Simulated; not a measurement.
**BIr4: one candidate of a structure search**

Where does this trial cell of BIr4 go when cell and atoms are let free?

Method: DFT PBE, scalar-relativistic, plane waves, PAW.

**1. The starting structure**

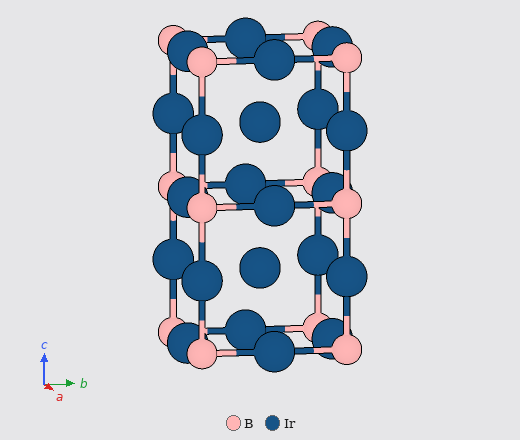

The starting structure, seen slightly off an axis (boron pink, iridium blue). 1×1×2 cells are drawn. Atoms on the faces are drawn again on the opposite ones.

Structure file:

```
CELL_PARAMETERS angstrom
4.17307 0.00000 0.00000
0.00000 4.17307 0.00000
0.00000 0.00000 4.17307
ATOMIC_POSITIONS crystal
B 0.00000 0.00000 0.00000
Ir 0.50000 0.00000 0.00000
Ir 0.00000 0.50000 0.00000
Ir 0.00000 0.00000 0.50000
Ir 0.50000 0.50000 0.50000
```

Recipe of the guess: random cell by space group and Wyckoff sites (Pm-3m, No. 221). Its size is a rough estimate.

**2. The guess as it stands, on a coarse mesh**

Contents of input.yaml:

```yaml
crystal:
  lattice:
    - [4.17306583, 0.0, 0.0]
    - [0.0, 4.17306583, 0.0]
    - [0.0, 0.0, 4.17306583]
  atoms:
    - { symbol: B, position: [0.0, 0.0, 0.0] }
    - { symbol: Ir, position: [0.5, 0.0, 0.0] }
    - { symbol: Ir, position: [0.0, 0.5, 0.0] }
    - { symbol: Ir, position: [0.0, 0.0, 0.5] }
    - { symbol: Ir, position: [0.5, 0.5, 0.5] }
basis:
  ecutwfc: 420
kpoints:
  mp_grid: { grid: [4, 4, 4] }
hamiltonian:
  xc: pbe
scf:
  occupations: { method: gaussian, width: 0.1 }
  lower_state_search: "off"
output:
  forces: true
  stress: true
  eigenvalues: true
```

Launch:

```
> dft run input.yaml --threads 1 --pin off --max-ram 2560MiB --backend cpu --events-out ev --progress --plain --runs-dir out
```

Output (excerpt; [...] marks lines left out):

```text
[...]
SCF converged after 6 iterations
Free energy (F): -47894.968306 eV
[...]
E sigma→0 (E₀):  -47894.946930 eV
Entropy (-TS):   -0.042752 eV (-8.550 meV/atom)
Fermi energy:    20.124629 eV
[...]
--- Forces (eV/Å), atoms counted from 1 ---
  atom   1  B     -0.00000000     0.00000000    -0.00000000
  atom   2  Ir     0.00000000    -0.00000000    -0.00000000
  atom   3  Ir     0.00000000    -0.00000000     0.00000000
  atom   4  Ir     0.00000000     0.00000000    -0.00000000
  atom   5  Ir     0.00000000     0.00000000     0.00000000
[...]
--- Stress (GPa, compression-positive) ---
      -15.405363       0.000000       0.000000
        0.000000     -15.405363       0.000000
        0.000000       0.000000     -15.405363
  P = ⅓ Tr σ = -15.4054 GPa (-154.054 kbar)
--- Band table (eV; the first three rows and the last of 10) ---
[...]
```

It took 0.53 s on 1 thread of AMD EPYC 9R45 (Zen 5), shared host; peak memory 0.37 GiB.

Read-out: pressure -15.4 GPa, largest force 0.00 eV/Å, gap on this mesh none (metal). A cheap, loose relaxation comes first.

**3. Rough relaxation on the coarse mesh**

Changes to input.yaml since step 2:

```diff
@@ -24 +24,6 @@
   eigenvalues: true
+relax:
+  adjacent_minimum: "off"
+  f_tol: 0.04
+  max_steps: 70
+  cell: { stress_tol: 0.4 }
```

Launch:

```
> dft run input.yaml --threads 1 --pin off --max-ram 2560MiB --backend cpu --events-out ev --progress --plain --runs-dir out
```

Output:

```text
Warning: RAYON_NUM_THREADS=1 ignored (pool sized by the plan → 1); use --threads N
Engine: dft, x86_64-unknown-linux-gnu
Pseudopotentials: kind: paw
Pseudopotential: B, paw, valence charge 3, recommended cutoff 420 eV (normal), B.paw
Pseudopotential: Ir, paw, valence charge 17, recommended cutoff 420 eV (normal), Ir.paw
Functional definition: PBE
  parameter kappa = 0.804
  parameter beta = 0.06672455060314922
  exchange = pbe_x(kappa = kappa, mu = beta*pi^2/3)
  correlation = pbe_c(beta = beta)
Crystal: 5 atoms, lattice volume = 72.672 Å³
Basis set: ecut = 420 eV, 1365 PW (Γ), exchange–correlation on 60×60×60 points (8 copies of the dense FFT grid, shifted against one another)
Bands: 43, of which v1, the nominal top of the filled ones, is band 36 counted from 1 (35 counted from 0)
Symmetry: 48 space group operations
Space group: Pm-3m (ITA 221), of the structure as read, at distance tolerance 4.2e-5 Å
k-points: 10 of 64
Non-local potential: B, projectors of the file, l = 0: 2, l = 1: 2, l = 2: 1
Non-local potential: Ir, projectors of the file, l = 0: 3, l = 1: 2, l = 2: 2, l = 3: 1
PAW form: soft (Blöchl's): semilocal exchange-correlation on the pseudo side does not see the compensation charge
PAW one-centre angular grid: B, 110 points (default); XC on 64 Gauss nodes
PAW one-centre angular grid: Ir, 590 points (default); XC on 64 Gauss nodes
Initial density: superposition of atomic densities (neutral atoms: chi_scale 0, normalization atom), corrected by the library's trained network
Initial wavefunctions: pseudopotential atomic-orbital guess
Functional: x = pbe(κ = 0.804, μ = 0.2195149727645171), c = pbe(β = 0.06672455060314922)
SCF iter   1: F=—  HF=-47894.982673 eV  |F-HF|=—  |Δ(HF+E_count)|=         —  Δρ=1.35e-2  dr2=8.97e-2  ethr=1.77e-3  ⟨swp⟩=6.1  Hψ=1482  notcnv=0
preconditioner: auto → Kerker (q_TF=auto, 2.718 Å⁻¹)  [metal: Δε(μ)=0.015 eV  Ē_g=6.440 eV  σ=0.100 eV  W_gap=0.09  n_scr=26 (ndim 8)  ℏωp=27.2 eV  f_vac=0.000  D(μ)=7.32/eV (n_scr^D=92)]
SCF iter   2: F=—  HF=-47894.970738 eV  |F-HF|=—  |Δ(HF+E_count)|=   1.19e-2  Δρ=6.09e-3  dr2=1.93e-2  ethr=1.26e-4  ⟨swp⟩=1.0  Hψ=510  notcnv=0
SCF iter   3: F=—  HF=-47894.968284 eV  |F-HF|=—  |Δ(HF+E_count)|=   2.45e-3  Δρ=7.37e-4  dr2=1.53e-4  ethr=2.72e-5  ⟨swp⟩=2.4  Hψ=568  notcnv=0
SCF iter   4: F=—  HF=-47894.968352 eV  |F-HF|=—  |Δ(HF+E_count)|=   6.84e-5  Δρ=1.59e-4  dr2=1.65e-5  ethr=2.16e-7  ⟨swp⟩=2.5  Hψ=731  notcnv=0
SCF iter   5: F=—  HF=-47894.968306 eV  |F-HF|=—  |Δ(HF+E_count)|=   4.66e-5  Δρ=2.83e-5  dr2=3.91e-7  ethr=2.33e-8  ⟨swp⟩=2.3  Hψ=563  notcnv=0
SCF iter   6: F=-47894.968306 eV  HF=-47894.968306 eV  |F-HF|=1.72e-8  |Δ(HF+E_count)|=   1.35e-7  Δρ=7.17e-6  dr2=3.74e-8  ethr=1.41e-10  ⟨swp⟩=7.6  Hψ=1666  notcnv=0
SCF 1 converged in 6 iterations: F = -47894.968306 eV  dr2 = 3.74e-8
relax step   1: F+E_penalty+E_count = -47894.96830563 eV  Δ(F+E_penalty+E_count) = +0.000e0 eV  max|allowed force component| = 2.831e-29 eV/Å  Δτ_max = 0.0000 Å  P = -15.405 GPa  Ω = 72.672 Å³  (6 SCF iters, dr2 threshold 1.00e-7 eV, accepted)
Crystal: 5 atoms, lattice volume = 64.601 Å³
Basis set: ecut = 420 eV, 1237 PW (Γ), exchange–correlation on 60×60×60 points (8 copies of the dense FFT grid, shifted against one another)
Initial density: handed on by an earlier stage of this run
Initial wavefunctions: those handed on with the density
iter 1 solved again at ethr=4.35e-4 eV; its pass at ethr=3.10e-3 eV (dr2=3.09e-1 eV) is discarded
SCF iter   1: F=—  HF=-47895.097323 eV  |F-HF|=—  |Δ(HF+E_count)|=         —  Δρ=1.67e-2  dr2=3.14e-1  ethr=4.35e-4  ⟨swp⟩=1.0  Hψ=1899  notcnv=0
preconditioner: auto → Kerker (q_TF=auto, 2.772 Å⁻¹)  [metal: Δε(μ)=0.025 eV  Ē_g=7.417 eV  σ=0.100 eV  W_gap=0.14  n_scr=26 (ndim 8)  ℏωp=28.9 eV  f_vac=0.000  D(μ)=6.10/eV (n_scr^D=80)]
SCF iter   2: F=—  HF=-47895.040666 eV  |F-HF|=—  |Δ(HF+E_count)|=   5.67e-2  Δρ=9.79e-3  dr2=1.19e-1  ethr=4.35e-4  ⟨swp⟩=2.0  Hψ=640  notcnv=0
SCF iter   3: F=—  HF=-47895.007663 eV  |F-HF|=—  |Δ(HF+E_count)|=   3.30e-2  Δρ=1.25e-3  dr2=1.92e-3  ethr=1.67e-4  ⟨swp⟩=2.0  Hψ=680  notcnv=0
SCF iter   4: F=—  HF=-47895.007237 eV  |F-HF|=—  |Δ(HF+E_count)|=   4.26e-4  Δρ=2.35e-4  dr2=4.10e-5  ethr=2.71e-6  ⟨swp⟩=2.1  Hψ=691  notcnv=0
SCF iter   5: F=—  HF=-47895.007215 eV  |F-HF|=—  |Δ(HF+E_count)|=   2.25e-5  Δρ=6.18e-5  dr2=3.07e-6  ethr=5.77e-8  ⟨swp⟩=2.4  Hψ=707  notcnv=0
SCF iter   6: F=-47895.007214 eV  HF=-47895.007214 eV  |F-HF|=1.25e-8  |Δ(HF+E_count)|=   4.08e-7  Δρ=1.31e-5  dr2=9.82e-8  ethr=7.04e-10  ⟨swp⟩=7.6  Hψ=1658  notcnv=0
SCF 2 converged in 6 iterations: F = -47895.007214 eV  dr2 = 9.82e-8
relax step   2: F+E_penalty+E_count = -47895.00721418 eV  Δ(F+E_penalty+E_count) = -3.891e-2 eV  max|allowed force component| = 7.152e-30 eV/Å  Δτ_max = 0.0000 Å  P = +17.922 GPa  Ω = 64.601 Å³  energy of the carried Pulay correction = +4.905e-3 eV  (6 SCF iters, dr2 threshold 5.00e-7 eV, accepted)
Crystal: 5 atoms, lattice volume = 68.704 Å³
Basis set: ecut = 420 eV, 1357 PW (Γ), exchange–correlation on 60×60×60 points (8 copies of the dense FFT grid, shifted against one another)
iter 1 solved again at ethr=2.26e-4 eV; its pass at ethr=3.10e-3 eV (dr2=1.60e-1 eV) is discarded
SCF iter   1: F=—  HF=-47895.230426 eV  |F-HF|=—  |Δ(HF+E_count)|=         —  Δρ=1.13e-2  dr2=1.62e-1  ethr=2.26e-4  ⟨swp⟩=1.0  Hψ=1778  notcnv=0
preconditioner: auto → Kerker (q_TF=auto, 2.743 Å⁻¹)  [metal: Δε(μ)=0.010 eV  Ē_g=6.902 eV  σ=0.100 eV  W_gap=0.06  n_scr=26 (ndim 8)  ℏωp=28.0 eV  f_vac=0.000  D(μ)=9.10/eV (n_scr^D=146)]
SCF iter   2: F=—  HF=-47895.206277 eV  |F-HF|=—  |Δ(HF+E_count)|=   2.41e-2  Δρ=6.05e-3  dr2=5.04e-2  ethr=2.26e-4  ⟨swp⟩=1.1  Hψ=431  notcnv=0
SCF iter   3: F=—  HF=-47895.194905 eV  |F-HF|=—  |Δ(HF+E_count)|=   1.14e-2  Δρ=8.46e-4  dr2=9.69e-4  ethr=7.10e-5  ⟨swp⟩=2.0  Hψ=588  notcnv=0
SCF iter   4: F=—  HF=-47895.194710 eV  |F-HF|=—  |Δ(HF+E_count)|=   1.95e-4  Δρ=1.66e-4  dr2=1.99e-5  ethr=1.36e-6  ⟨swp⟩=2.1  Hψ=581  notcnv=0
SCF iter   5: F=—  HF=-47895.194689 eV  |F-HF|=—  |Δ(HF+E_count)|=   2.04e-5  Δρ=3.13e-5  dr2=8.18e-7  ethr=2.80e-8  ⟨swp⟩=2.0  Hψ=576  notcnv=0
SCF iter   6: F=-47895.194689 eV  HF=-47895.194689 eV  |F-HF|=5.24e-9  |Δ(HF+E_count)|=   1.08e-7  Δρ=6.73e-6  dr2=2.85e-8  ethr=7.04e-10  ⟨swp⟩=5.7  Hψ=1502  notcnv=0
SCF 3 converged in 6 iterations: F = -47895.194689 eV  dr2 = 2.85e-8
relax step   3: F+E_penalty+E_count = -47895.19468918 eV  Δ(F+E_penalty+E_count) = -1.875e-1 eV  max|allowed force component| = 1.215e-29 eV/Å  Δτ_max = 0.0000 Å  P = -1.910 GPa  Ω = 68.704 Å³  energy of the carried Pulay correction = +2.341e-3 eV  (6 SCF iters, dr2 threshold 5.00e-7 eV, accepted)
Crystal: 5 atoms, lattice volume = 68.287 Å³
iter 1 solved again at ethr=1.65e-6 eV; its pass at ethr=3.10e-3 eV (dr2=1.17e-3 eV) is discarded
SCF iter   1: F=—  HF=-47895.198041 eV  |F-HF|=—  |Δ(HF+E_count)|=         —  Δρ=9.78e-4  dr2=1.18e-3  ethr=1.65e-6  ⟨swp⟩=2.2  Hψ=1701  notcnv=0
preconditioner: auto → Kerker (q_TF=auto, 2.746 Å⁻¹)  [metal: Δε(μ)=0.014 eV  Ē_g=6.938 eV  σ=0.100 eV  W_gap=0.08  n_scr=26 (ndim 8)  ℏωp=28.1 eV  f_vac=0.000  D(μ)=7.58/eV (n_scr^D=92)]
SCF iter   2: F=—  HF=-47895.197846 eV  |F-HF|=—  |Δ(HF+E_count)|=   1.95e-4  Δρ=5.44e-4  dr2=4.00e-4  ethr=1.65e-6  ⟨swp⟩=1.5  Hψ=435  notcnv=0
SCF iter   3: F=—  HF=-47895.197705 eV  |F-HF|=—  |Δ(HF+E_count)|=   1.41e-4  Δρ=6.94e-5  dr2=5.62e-6  ethr=5.64e-7  ⟨swp⟩=2.0  Hψ=521  notcnv=0
iter 4 did not close the SCF: its close was put off for the readings that it lacked (scf_convergence_deferred on its scf_iter line)
SCF iter   4: F=-47895.197704 eV  HF=-47895.197704 eV  |F-HF|=5.86e-8  |Δ(HF+E_count)|=   1.11e-6  Δρ=1.28e-5  dr2=1.11e-7  ethr=7.91e-9  ⟨swp⟩=2.0  Hψ=597  notcnv=0
iter 5 did not close the SCF: its close was put off for the readings that it lacked (scf_convergence_deferred on its scf_iter line)
SCF iter   5: F=-47895.197704 eV  HF=-47895.197704 eV  |F-HF|=3.75e-9  |Δ(HF+E_count)|=   1.18e-8  Δρ=2.96e-6  dr2=8.41e-9  ethr=1.56e-10  ⟨swp⟩=2.0  Hψ=585  notcnv=0
SCF iter   6: F=-47895.197704 eV  HF=-47895.197704 eV  |F-HF|=5.09e-11  |Δ(HF+E_count)|=   1.11e-9  Δρ=6.52e-7  dr2=2.83e-10  ethr=1.18e-11  ⟨swp⟩=1.2  Hψ=1038  notcnv=0
SCF 4 converged in 6 iterations: F = -47895.197704 eV  dr2 = 2.83e-10
relax step   4: F+E_penalty+E_count = -47895.19770373 eV  Δ(F+E_penalty+E_count) = -3.015e-3 eV  max|allowed force component| = 1.457e-29 eV/Å  Δτ_max = 0.0000 Å  P = -0.198 GPa  Ω = 68.287 Å³  energy of the carried Pulay correction = +2.595e-3 eV  (6 SCF iters, dr2 threshold 5.00e-7 eV, accepted)
Initial wavefunctions: pseudopotential atomic-orbital guess (no wavefunctions were taken with the density)
iter 1 solved again at ethr=1.75e-7 eV; its pass at ethr=3.10e-3 eV (dr2=1.24e-4 eV) is discarded
SCF iter   1: F=—  HF=-47895.194784 eV  |F-HF|=—  |Δ(HF+E_count)|=         —  Δρ=2.12e-4  dr2=4.87e-6  ethr=1.75e-7  ⟨swp⟩=3.0  Hψ=2438  notcnv=0
preconditioner: auto → Kerker (q_TF=auto, 2.746 Å⁻¹)  [metal: Δε(μ)=0.014 eV  Ē_g=6.938 eV  σ=0.100 eV  W_gap=0.08  n_scr=26 (ndim 8)  ℏωp=28.1 eV  f_vac=0.000  D(μ)=7.74/eV (n_scr^D=92)]
SCF iter   2: F=—  HF=-47895.194766 eV  |F-HF|=—  |Δ(HF+E_count)|=   1.78e-5  Δρ=1.11e-4  dr2=1.26e-6  ethr=6.85e-9  ⟨swp⟩=2.3  Hψ=755  notcnv=0
SCF iter   3: F=—  HF=-47895.194766 eV  |F-HF|=—  |Δ(HF+E_count)|=   4.33e-7  Δρ=5.60e-6  dr2=5.44e-9  ethr=1.77e-9  ⟨swp⟩=2.9  Hψ=768  notcnv=0
iter 4 did not close the SCF: its close was put off for the readings that it lacked (scf_convergence_deferred on its scf_iter line)
SCF iter   4: F=-47895.194766 eV  HF=-47895.194766 eV  |F-HF|=4.37e-11  |Δ(HF+E_count)|=   3.11e-9  Δρ=5.77e-7  dr2=1.66e-10  ethr=7.67e-12  ⟨swp⟩=2.0  Hψ=612  notcnv=0
iter 5 did not close the SCF: its close was put off for the readings that it lacked (scf_convergence_deferred on its scf_iter line)
SCF iter   5: F=-47895.194766 eV  HF=-47895.194766 eV  |F-HF|=7.28e-12  |Δ(HF+E_count)|=    0.00e0  Δρ=1.39e-7  dr2=1.06e-11  ethr=1.00e-12  ⟨swp⟩=1.0  Hψ=430  notcnv=0
SCF iter   6: F=-47895.194766 eV  HF=-47895.194766 eV  |F-HF|=2.91e-11  |Δ(HF+E_count)|=  1.46e-11  Δρ=2.65e-8  dr2=4.49e-13  ethr=1.00e-12  ⟨swp⟩=1.0  Hψ=900  notcnv=0
SCF 5 converged in 6 iterations: F = -47895.194766 eV  dr2 = 4.49e-13
relax step   5: F+E_penalty+E_count = -47895.19476634 eV  Δ(F+E_penalty+E_count) = +2.937e-3 eV  max|allowed force component| = 1.061e-29 eV/Å  Δτ_max = 0.0000 Å  P = -0.177 GPa  Ω = 68.287 Å³  stress off target by 1.77e-1 GPa  SCF on the basis re-selected at this cell (its energy is not comparable with the rows above)  (6 SCF iters)
basis re-selected at this cell: Δ(F+E_penalty+E_count) = +2.937e-3 eV, ΔP = +0.021 GPa vs the last step (what re-selecting the basis moved, of the pressure what is left beyond the Pulay correction that the steps carried, after the strain that the cell walked since its last selection, with what the two solves' SCF thresholds leave and, on support functions, any second-order correction that the steps lacked; it is no measure of the basis error at this ecutwfc). This SCF's stress stands 1.77e-1 GPa from its target on what of the cell is left free (relax.cell.stress_tol is 4.00e-1 GPa) and its largest allowed force component is 1.06e-29 eV/Å (relax.f_tol is 4.00e-2 eV/Å): within both
SCF converged after 6 iterations
Free energy (F): -47895.194766 eV
Harris-Foulkes:  -47895.194766 eV  (|F-HF|=2.91e-11)
Internal energy: -47895.156055 eV  (E = F + TS)
E sigma→0 (E₀):  -47895.175411 eV
Entropy (-TS):   -0.038711 eV (-7.742 meV/atom)
Fermi energy:    21.831448 eV
--- Per-component energies (eV) ---
  E_band       = -526.577658
  E_kinetic    = 2541.594377
  E_local      = -4972.185974  (includes V_loc(G=0)·N_el)
  E_nonlocal   = 303.734289
  E_hartree    = 1883.563923
  E_xc         = -1102.237326
  E_vxc        = -1235.959515  (∫ρ·V_xc dr)
  E_paw        = -36972.860665  (= ΣΔE_a)
  E_vpaw       = -930.888983  (= ΣTr[D̂ρ^β])
  E_aug_tail   = 0.000298  (compensation charges beyond the density's cutoff)
  E_ewald      = -9576.764978
  E_smearing   = -0.038711  (= −TS)
  E_closure    = 0.000000  (closes the sum)
  Σ components = -47895.194766   (vs F -47895.194766, Δ=0.00e0)
--- Forces (eV/Å), atoms counted from 1 ---
  atom   1  B     -0.00000000     0.00000000     0.00000000
  atom   2  Ir     0.00000000    -0.00000000     0.00000000
  atom   3  Ir     0.00000000     0.00000000     0.00000000
  atom   4  Ir     0.00000000     0.00000000     0.00000000
  atom   5  Ir     0.00000000    -0.00000000    -0.00000000
  max |Σ_I F_I| component: 1.27e-29 eV/Å
--- Stress (GPa, compression-positive) ---
       -0.176608       0.000000      -0.000000
        0.000000      -0.176608      -0.000000
       -0.000000      -0.000000      -0.176608
  P = ⅓ Tr σ = -0.1766 GPa (-1.766 kbar)
--- Band table (eV; the first three rows and the last of 10) ---
  k-point 0: bands = ["-70.7501", "-70.7216", "-70.7216", "-70.0905", "-27.9343", "-27.9343", "-27.9343", "-27.5041", "-27.5041", "-27.5041", "-27.4901", "-27.4901", "-27.4901", "-26.9274", "-26.9274", "-26.9274", "9.1419", "13.6840", "15.6830", "15.6830", "15.6830", "15.6877", "15.6877", "18.5392", "18.5392", "18.5392", "19.8697", "19.8697", "19.8697", "20.0080", "20.0080", "21.9936", "21.9936", "22.2317", "22.3678", "22.3678", "22.3678", "22.9089", "22.9089", "22.9089", "26.9662", "26.9662", "26.9662"]
  k-point 1: bands = ["-70.7464", "-70.7253", "-70.7216", "-70.0906", "-27.9202", "-27.9202", "-27.9077", "-27.5182", "-27.5126", "-27.5126", "-27.4915", "-27.4896", "-27.4896", "-26.9440", "-26.9347", "-26.9347", "9.7214", "14.2194", "15.8668", "15.9762", "16.0132", "16.0132", "16.2406", "16.9704", "18.0708", "18.5377", "18.5377", "19.1126", "19.1126", "20.1253", "20.1711", "21.3483", "21.4137", "21.6517", "21.6517", "21.8702", "22.3694", "22.9112", "23.4430", "23.4430", "26.7800", "27.9373", "28.2738"]
  k-point 2: bands = ["-70.7404", "-70.7312", "-70.7216", "-70.0907", "-27.9050", "-27.9050", "-27.8780", "-27.5355", "-27.5267", "-27.5267", "-27.4928", "-27.4843", "-27.4843", "-26.9608", "-26.9421", "-26.9421", "10.6062", "14.1660", "15.9763", "16.0930", "16.4899", "16.6698", "16.6698", "17.0584", "17.3909", "17.5244", "17.5244", "19.2224", "19.9970", "19.9970", "20.0394", "20.0447", "20.0447", "20.2435", "20.5914", "21.6325", "22.3711", "22.9137", "24.1960", "24.1960", "27.2223", "27.3049", "29.4709"]
  k-point 9: bands = ["-70.7310", "-70.7310", "-70.7310", "-70.0907", "-28.1412", "-27.7419", "-27.7419", "-27.6652", "-27.6652", "-27.6652", "-27.3956", "-27.3956", "-27.3956", "-26.9227", "-26.9227", "-26.9227", "13.0696", "13.0696", "13.0696", "14.8592", "15.3055", "17.1431", "17.1431", "17.1431", "18.4214", "18.4214", "18.4214", "18.8715", "18.8715", "21.2092", "21.2092", "21.2092", "21.8287", "21.8287", "21.8287", "22.0571", "22.0571", "22.0571", "22.4446", "22.4446", "26.1091", "26.1091", "26.1091"]
--- Relaxed structure (4 steps of the walk, 4 accepted, 1 SCFs on fresh bases) ---
  F+E_penalty+E_count = -47895.19476634 eV   max|allowed force component| = 1.061e-29 eV/Å   (the final SCF, on the basis selected at the relaxed cell)
  cell:  # Å, volume = 68.2867 Å³
    - [4.087384109693239, -2.375313598077591e-33, -1.0271626370065257e-33]
    - [-1.861732279574328e-33, 4.087384109693239, -2.5679065925163143e-34]
    - [-7.7037197775489426e-34, -2.5679065925163143e-34, 4.087384109693238]
  atoms:
    - { symbol: B, position: [-4.615143932268219e-36, 1.6922194417955828e-35, -4.3843867355616167e-35] }
    - { symbol: Ir, position: [0.5, -9.999478519709455e-36, 2.307571966087485e-36] }
    - { symbol: Ir, position: [3.076762621392519e-36, 0.5, -1.5383813107212124e-36] }
    - { symbol: Ir, position: [1.0768669175009892e-35, -2.3075719660824227e-36, 0.5] }
    - { symbol: Ir, position: [0.5, 0.5, 0.5] }
```

Run time: 2.8 s. Hardware: 1 thread of AMD EPYC 9R45 (Zen 5), shared host; peak memory 0.39 GiB.

Relaxation path:

| step | E - E(step 1) (eV/cell) | largest force component (eV/Å) | pressure (GPa) | volume (Å³) |
| --- | --- | --- | --- | --- |
| 1 | 0.0000 | 0.0000 | -15.41 | 72.67 |
| 2 | -0.0389 | 0.0000 | 17.92 | 64.60 |
| 3 | -0.2264 | 0.0000 | -1.91 | 68.70 |
| 4 | -0.2294 | 0.0000 | -0.20 | 68.29 |
| 5 | -0.2265 | 0.0000 | -0.18 | 68.29 |

Step 1 is the start. Step 5 repeats the geometry before it on a plane-wave basis chosen anew for that cell, so its energy need not be comparable with the rows above.

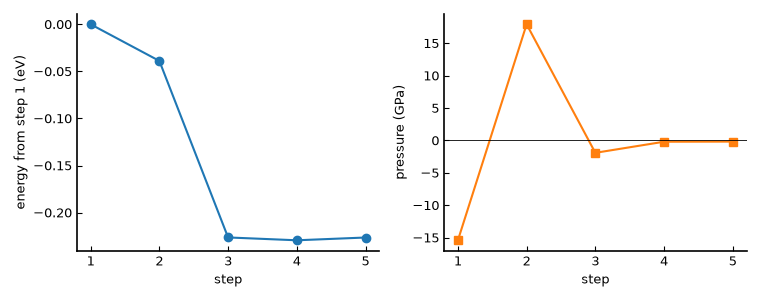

Energy and pressure along the relaxation.

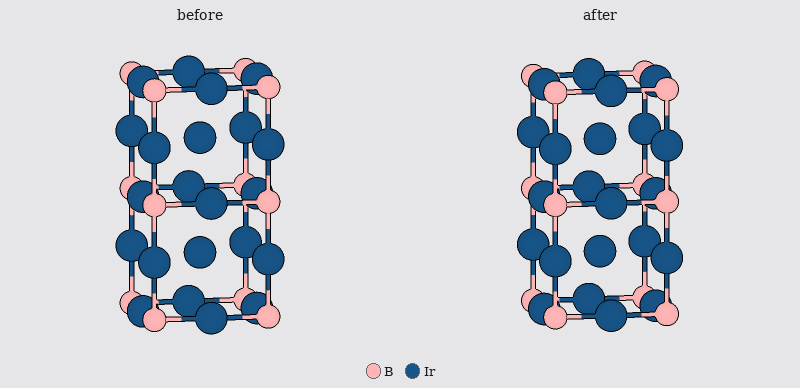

Before and after, at one scale.

|  | before | after | change |
| --- | --- | --- | --- |
| a (Å) | 4.173 | 4.087 | -2.1 % |
| b (Å) | 4.173 | 4.087 | -2.1 % |
| c (Å) | 4.173 | 4.087 | -2.1 % |
| volume (Å³/atom) | 14.53 | 13.66 | -6.0 % |
| shortest distance (Å) | 2.087 | 2.044 | -2.1 % |
| space group (0.01 Å) | Pm-3m | Pm-3m | same |

Forces and stress were held to the start's 48 operations: a distortion of lower symmetry was not tested.

(Part 1 of 2 ends here.)
